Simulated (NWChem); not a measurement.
**Single-point calculation of C$_{2}$H$_{3}$B**

The run: single-point calculation of C$_{2}$H$_{3}$B. Method and program: B3LYP/STO-3G, RKS, dispersion D3(0) (NWChem 7.3.0).

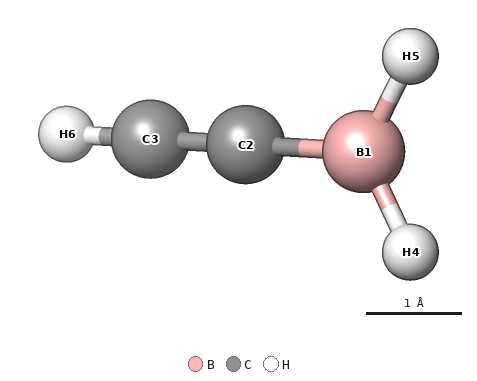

Figure 1. The input geometry (ball-and-stick view, seen at a tilt; atoms are numbered from 1 in the order of the input). Bond lengths as drawn: B–C 1.50 Å, B–H 1.19 Å, C–C 1.21 Å and C–H 1.07 Å.

**The input**
```
start struct
title "C2H3B energy"
memory 2200 mb

geometry units angstrom noautosym nocenter noautoz
  B     -0.642420    -1.698590    -3.282720
  C      0.634340    -0.957160    -3.014920
  C      1.663480    -0.359230    -2.799230
  H     -0.802240    -2.247980    -4.330060
  H     -1.494040    -1.736730    -2.447560
  H      2.570340     0.167890    -2.609120
end

basis spherical bse
  * library STO-3G
end

dft
  xc b3lyp
  disp vdw 3
  grid fine
  convergence energy 1e-08
  maxiter 100
  mulliken
  print low
end

task dft energy
```

Run as:
```bash
nwchem struct.nw > struct.out
```

**The program's output**
```
Northwest Computational Chemistry Package (NWChem) 7.3.0
             --------------------------------------------------------

           Job information
           ---------------

    nwchem branch   = 7.3.0
    use scalapack   = T
    input           = struct.nw
    prefix          = struct.
    data base       = ./struct.db
    status          = startup
    nproc           =        1

           Memory information
           ------------------

    heap     =     72089600 doubles =      550.0 Mbytes
    stack    =     72089597 doubles =      550.0 Mbytes
    global   =    144179200 doubles =     1100.0 Mbytes (distinct from heap & stack)
    total    =    288358397 doubles =     2200.0 Mbytes
    verify   = yes
    hardfail = no

           Directory information
           ---------------------

  0 permanent = .
  0 scratch   = .

                                NWChem Input Module
                                -------------------

                                   C2H3B energy
                                   ------------

 Scaling coordinates for geometry "geometry" by  1.889725989
 (inverse scale =  0.529177249)

                             Geometry "geometry" -> ""
                             -------------------------

 Output coordinates in angstroms (scale by  1.889725989 to convert to a.u.)

  No.       Tag          Charge          X              Y              Z
 ---- ---------------- ---------- -------------- -------------- --------------
    1 B                    5.0000    -0.64242000    -1.69859000    -3.28272000
    2 C                    6.0000     0.63434000    -0.95716000    -3.01492000
    3 C                    6.0000     1.66348000    -0.35923000    -2.79923000
    4 H                    1.0000    -0.80224000    -2.24798000    -4.33006000
    5 H                    1.0000    -1.49404000    -1.73673000    -2.44756000
    6 H                    1.0000     2.57034000     0.16789000    -2.60912000

      Atomic Mass
      -----------

      B                 11.009310
      C                 12.000000
      H                  1.007825

 Effective nuclear repulsion energy (a.u.)      46.7381051408

            Nuclear Dipole moment (a.u.)
            ----------------------------
        X                 Y               Z
 ---------------- ---------------- ----------------
    20.5014104830   -38.1877906471  -114.6784751512

            XYZ format geometry
            -------------------
     6
 geometry
 B                    -0.64242000    -1.69859000    -3.28272000
 C                     0.63434000    -0.95716000    -3.01492000
 C                     1.66348000    -0.35923000    -2.79923000
 H                    -0.80224000    -2.24798000    -4.33006000
 H                    -1.49404000    -1.73673000    -2.44756000
 H                     2.57034000     0.16789000    -2.60912000

 ==============================================================================
                                internuclear distances
 ------------------------------------------------------------------------------
       center one      |      center two      | atomic units |  angstroms
 ------------------------------------------------------------------------------
    2 C                |   1 B                |     2.83557  |     1.50052
    3 C                |   2 C                |     2.28584  |     1.20962
    4 H                |   1 B                |     2.25527  |     1.19344
    5 H                |   1 B                |     2.25520  |     1.19340
    6 H                |   3 C                |     2.01448  |     1.06602
 ------------------------------------------------------------------------------
                         number of included internuclear distances:          5
 ==============================================================================

 ==============================================================================
                                 internuclear angles
 ------------------------------------------------------------------------------
        center 1       |       center 2       |       center 3       |  degrees
 ------------------------------------------------------------------------------
    2 C                |   1 B                |   4 H                |   119.87
    2 C                |   1 B                |   5 H                |   119.87
    4 H                |   1 B                |   5 H                |   120.26
    1 B                |   2 C                |   3 C                |   179.98
    2 C                |   3 C                |   6 H                |   179.99
 ------------------------------------------------------------------------------
                            number of included internuclear angles:          5
 ==============================================================================

 Summary of "ao basis" -> "" (spherical)
 ------------------------------------------------------------------------------
       Tag                 Description            Shells   Functions and Types
 ---------------- ------------------------------  ------  ---------------------
 *                           STO-3G                   on all atoms

                                 NWChem DFT Module
                                 -----------------

                                   C2H3B energy

                      Basis "ao basis" -> "ao basis" (spherical)
                      -----
  [basis functions not shown]

 Summary of "ao basis" -> "ao basis" (spherical)
 ------------------------------------------------------------------------------
       Tag                 Description            Shells   Functions and Types
 ---------------- ------------------------------  ------  ---------------------
 B                           STO-3G                  3        5   2s1p
 C                           STO-3G                  3        5   2s1p
 H                           STO-3G                  1        1   1s

  Caching 1-el integrals
   Time after variat. SCF:      0.1

     ---------------------------------------------
      Total Density - Mulliken Population Analysis
     ---------------------------------------------

    Atom       Charge   Shell Charges
 -----------   ------   -------------------------------------------------------
    1 B    5     4.57   1.99  1.10  1.48
    2 C    6     6.29   2.00  1.31  2.99
    3 C    6     6.08   2.00  1.26  2.82
    4 H    1     1.11   1.11
    5 H    1     1.11   1.11
    6 H    1     0.83   0.83
   Time prior to 1st pass:      0.1

           Memory utilization after 1st SCF pass:
           Heap Space remaining (MW):       37.50            37501536
          Stack Space remaining (MW):       72.09            72089332

   convergence    iter        energy       DeltaE   RMS-Dens  Diis-err    time
 ---------------- ----- ----------------- --------- --------- ---------  ------
 d= 0,ls=0.0,diis     1   -101.4771374979 -1.48D+02  3.97D-02  1.76D-01     0.6
 d= 0,ls=0.0,diis     2   -101.5018684646 -2.47D-02  1.74D-02  5.42D-02     0.7
 d= 0,ls=0.0,diis     3   -101.5045206845 -2.65D-03  1.06D-02  4.15D-02     0.9
 d= 0,ls=0.0,diis     4   -101.5088879828 -4.37D-03  4.09D-03  8.15D-03     1.1
 d= 0,ls=0.0,diis     5   -101.5102014246 -1.31D-03  2.32D-04  8.56D-06     1.3
  Resetting Diis
 d= 0,ls=0.0,diis     6   -101.5102034497 -2.03D-06  3.46D-05  2.78D-07     1.5
 d= 0,ls=0.0,diis     7   -101.5102035088 -5.91D-08  1.21D-05  7.33D-09     1.7
 d= 0,ls=0.0,diis     8   -101.5102035036  5.19D-09  8.11D-06  4.63D-08     1.9

         Total DFT energy =     -101.510203503630
      One electron energy =     -228.300770120185
           Coulomb energy =       96.075014727372
    Exchange-Corr. energy =      -16.021457142050
 Nuclear repulsion energy =       46.738105140769

    Dispersion correction =       -0.001096109536

 Numeric. integr. density =       19.999999930682

     Total iterative time =      1.8s

     ---------------------------------------------
      Total Density - Mulliken Population Analysis
     ---------------------------------------------

    Atom       Charge   Shell Charges
 -----------   ------   -------------------------------------------------------
    1 B    5     4.83   1.99  0.99  1.86
    2 C    6     6.13   1.99  1.17  2.96
    3 C    6     6.10   1.99  1.14  2.96
    4 H    1     1.04   1.04
    5 H    1     1.04   1.04
    6 H    1     0.87   0.87

     -------------------------------------------
      Total Density - Lowdin Population Analysis
     -------------------------------------------

    Atom       Charge   Shell Charges
 -----------   ------   -------------------------------------------------------
    1 B    5     4.90   1.98  0.94  1.98
    2 C    6     6.07   1.99  1.08  3.00
    3 C    6     6.05   1.99  1.06  3.00
    4 H    1     1.04   1.04
    5 H    1     1.04   1.04
    6 H    1     0.91   0.91

 Task  times  cpu:        1.9s     wall:        1.9s
 Total times  cpu:        1.9s     wall:        1.9s
```

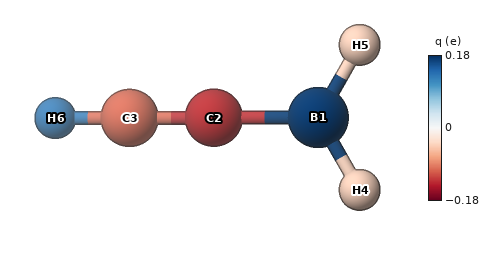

Figure 2. Mulliken charges, as the colour of each atom (ball-and-stick view, seen on its broad side; atoms are numbered from 1 in the order of the input). By element: B +0.17, C −0.13 to −0.10 and H −0.04 to +0.13 e.

**Results in brief**

| quantity | value |
| --- | --- |
| outcome | converged |
| total energy | −101.510204 hartree |
| dispersion energy | −0.001096 hartree |
| hardware | 1 thread of Intel Xeon @ 2.50GHz (Skylake/Cascade Lake), 16 GiB of memory available, shared host |
| wall time | 2.5 s |
| peak memory | 0.12 GiB |
